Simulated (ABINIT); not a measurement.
# YSb: crystal structure

YSb (space group F4̄3m, No. 216), with a = 6.859 Å. The picture shows the structure after relaxing cell and atoms with PBEsol in ABINIT.

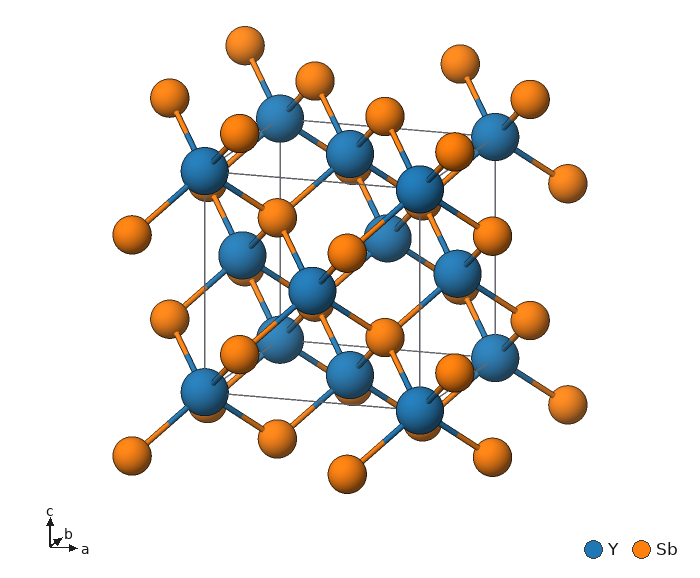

Thin lines mark the conventional cell. Atoms beyond the cell are drawn where they complete the neighbours of those inside.

Around each Y lie four Sb, at the corners of a regular tetrahedron, 2.97 Å away. The YSb₄ tetrahedra share corners with one another. Each Sb is bound to four Y. Taken together, the bonds run through the whole crystal in three dimensions.

The conventional cell holds 4 formula units in 322.7 Å³, which makes a density of 4.34 g/cm³. This arrangement was built for the calculation; it isn't taken from a measured crystal.

Run time: 65 s on 8 MPI ranks of Intel Xeon Platinum 8259CL at 2.50GHz (Skylake/Cascade Lake), shared host (ABINIT, relax cell and atoms, PBEsol, YSb, 2 atoms, k-mesh 4×4×4, cutoff 40 Ha).
